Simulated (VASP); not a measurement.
# Bands of bilayer of antimonene along high-symmetry lines

Bilayer of antimonene, a = 4.075 Å in the plane. These bands were calculated in VASP with the r²SCAN functional (a plane-wave cutoff of 350 eV and 9 × 9 × 1 k-points). Dots are the computed points. Zero is the top of the valence band.

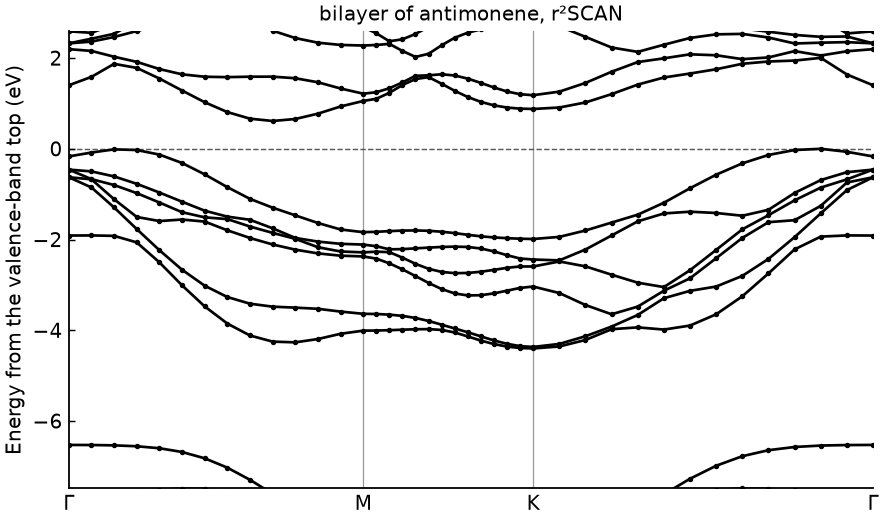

On the lines shown, the highest filled state is between Γ and K (about 15 % of the way from Γ), the lowest empty one between M and Γ (about 31 % of the way from M). The gap between them is 0.61 eV and indirect; the smallest vertical gap is 1.57 eV, at Γ. Another maximum, between Γ and M (about 15 % of the way from Γ), lies only 12 meV lower. The top valence bands (6 of them) reach down to −4.4 eV. Spin–orbit coupling is left out.

Cost of the run (VASP, SCF and bands, r2SCAN+rVV10, Sb, 4 atoms, k-mesh 9×9×1, cutoff 350 eV): 1.8 min of wall time on 4 MPI ranks of Intel Xeon Platinum 8559C (Emerald Rapids), shared host.
